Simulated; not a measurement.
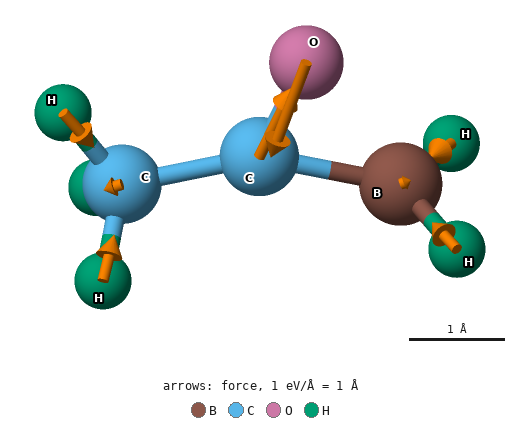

Starting geometry of C2H5BO with the computed forces as orange arrows. A ball-and-stick model, seen from a free direction.

The start comes from PBE-D4/def2-SVP.

These are results of an electronic-structure code, RKS PBE0-D4/def2-TZVP, not measurements. Settings: force threshold 0.005 eV/Å; at most 150 steps.

### Is this structure relaxed? If not, where do the atoms go?

It isn't relaxed: the largest force vector, on the O atom, is 1.24 eV/Å. The final displacements follow the starting forces only in part (cosine between the two patterns 0.46). Over 8 accepted moves (9 points after the start) the energy falls by 0.043 eV. The largest force component goes from 0.99 to 0.00037 eV/Å. The line search rejected the trial step at point 6 of the run, counted from 0. The atom that moves furthest after the best rigid fit is the O atom (0.051 Å). By element the largest moves are O 0.051 Å, H 0.040 Å, C 0.024 Å, B 0.020 Å. Among the contacts that change: B–H 1.216 → 1.194 Å, C–H 1.110 → 1.094 Å, C–O 1.256 → 1.240 Å, C–C 1.480 → 1.468 Å. Among the angles between lasting bonds that change: B–C–O 80.6° → 78.0°, B–C–C 154.0° → 156.3°. Cost: 23 s on 2 threads of Arm Neoverse V2, on a shared host.
